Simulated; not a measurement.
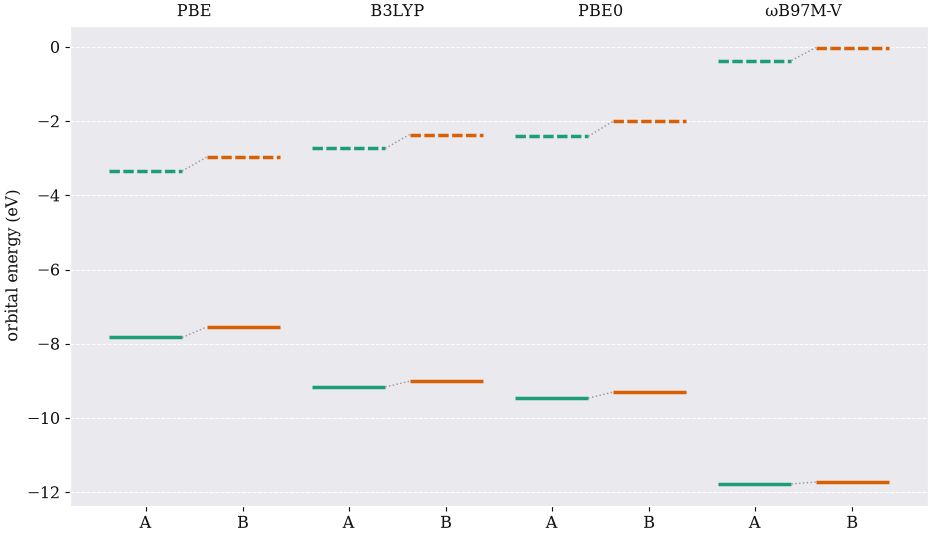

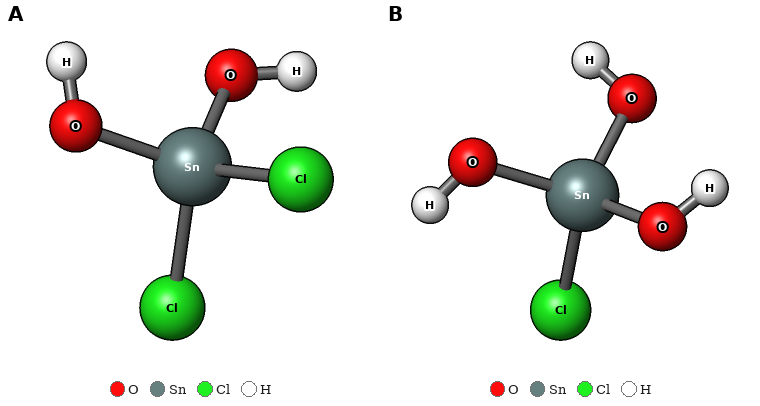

One change: A, SnH₂O₂Cl₂ (SMILES [OH][Sn]([OH])([Cl])[Cl]), becomes B, SnH₃O₃Cl (SMILES [OH][Sn]([OH])([OH])[Cl]). Cl on Sn is replaced by OH. HOMO (solid) and LUMO (dashed) computed in def2-TZVPP at PBE0-D4/def2-TZVP geometries, both minima by their frequencies, gas phase.

**What does the change do to HOMO and LUMO?**

PBE: the HOMO rises by 0.28 eV, the LUMO rises by 0.37 eV, and the separation goes from 4.49 to 4.58 eV. B3LYP: the HOMO rises by 0.15 eV, the LUMO rises by 0.37 eV, and the separation goes from 6.43 to 6.65 eV. PBE0: the HOMO rises by 0.16 eV, the LUMO rises by 0.40 eV, and the separation goes from 7.06 to 7.29 eV. ωB97M-V: the HOMO rises by 0.05 eV, the LUMO rises by 0.35 eV, and the separation goes from 11.41 to 11.71 eV.

**Do the functionals agree on the effect?**

They agree on the direction for both levels; the HOMO shift lies between 0.05 and 0.28 eV and the LUMO shift between 0.35 and 0.40 eV, while the separations themselves differ by up to 7.1 eV between functionals.

Caveats: core potentials past krypton; spin-orbit coupling is left out, and with Sn it can shift these values.
